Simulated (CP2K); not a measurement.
# C 1s spectrum of pyrazine

Pyrazine (C₄H₄N₂) as a free molecule: its C 1s excitations, computed by linear-response time-dependent DFT in CP2K (PBE with 45 % exact exchange, aug-cc-pVDZ basis) at a relaxed geometry; the core level is corrected by the GW2X method. Each line is drawn as a Gaussian of 0.5 eV full width. The dashed line marks the ionisation threshold.

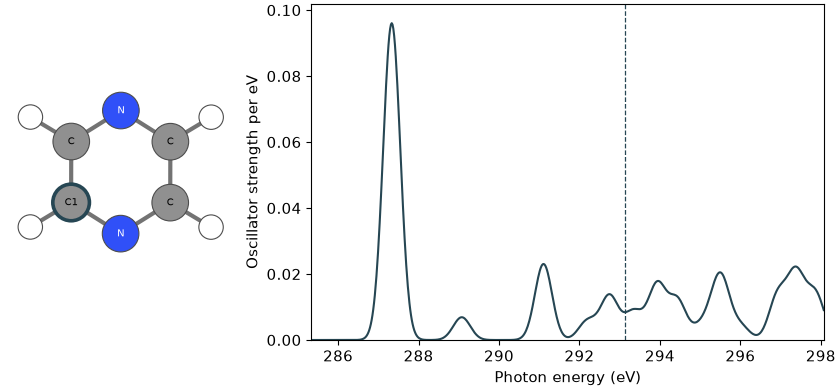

The first maximum lies at 287.3 eV, 5.8 eV below the threshold at 293.1 eV. C1 stands for four atoms with the same bonds; the curves are for one atom. Against measured spectra such C 1s lines come out up to 2.5 eV too high, by how much varies from molecule to molecule. Vibrations aren't included. Above the threshold the continuum is cut into single lines by the finite basis, so their positions mean little.

The run (CP2K, core-level spectrum, PBEh(45%), all-electron, C4H4N2, 10 atoms, basis aug-cc-pVDZ) took 16 s on 4 threads of Arm Neoverse V1, shared host.
